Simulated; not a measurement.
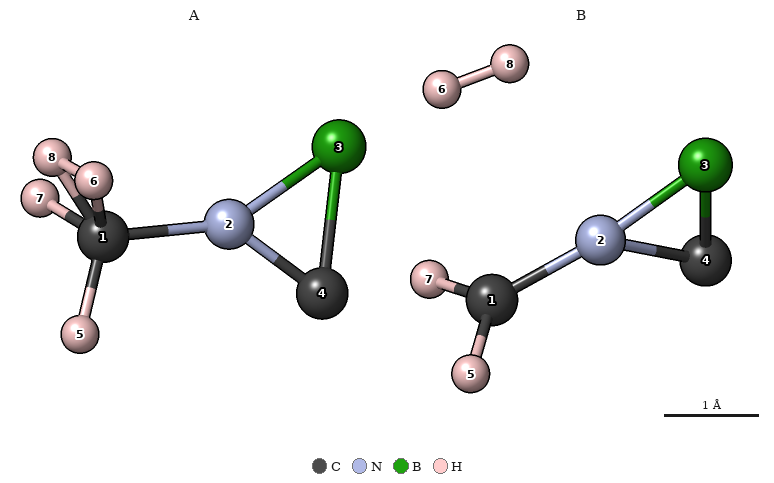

Two geometries of C2H4BN, drawn at one scale. One is the start of a relaxation, the other its converged end. A ball-and-stick model, seen at a tilt.

Theory: RKS PBE-D4/def2-SVP. (force threshold 0.03 eV/Å; at most 250 steps)

Q: Which one is relaxed?

A: Structure B is the relaxed one. Over 26 accepted moves (28 points after the start) the energy falls by 95.1 kcal/mol. The largest force component goes from 7.2 to 0.025 eV/Å. The line search rejected the trial steps at points 18, 25 of the run, counted from 0. H8 moves most after the best rigid fit: 1.53 Å. By element the largest moves are H 1.53 Å, C 0.88 Å, B 0.77 Å, N 0.24 Å. Some distances before and after: C1–H8 1.060 → 3.095 Å, C1–H6 1.091 → 2.926 Å, N2–C4 1.268 → 1.467 Å, N2–B3 1.524 → 1.395 Å. Bonds break: C1–H6 (1.09 → 2.93 Å), C1–H8 (1.06 → 3.10 Å). Bond angles that change, for instance: C1–N2–B3 152.2° → 171.5°, C1–N2–C4 138.7° → 124.0°, N2–B3–C4 47.9° → 60.1°.

Cost: the run behind this (8 atoms in its input) took 80 s (wall time) on 2 threads of Intel Xeon at 2.5 GHz. Launch command: `dft run in.yaml --threads 2 --pin off --events-out ev --progress --plain --max-ram 4352MiB`. The host was shared, so the time is rough. The program was a development build.
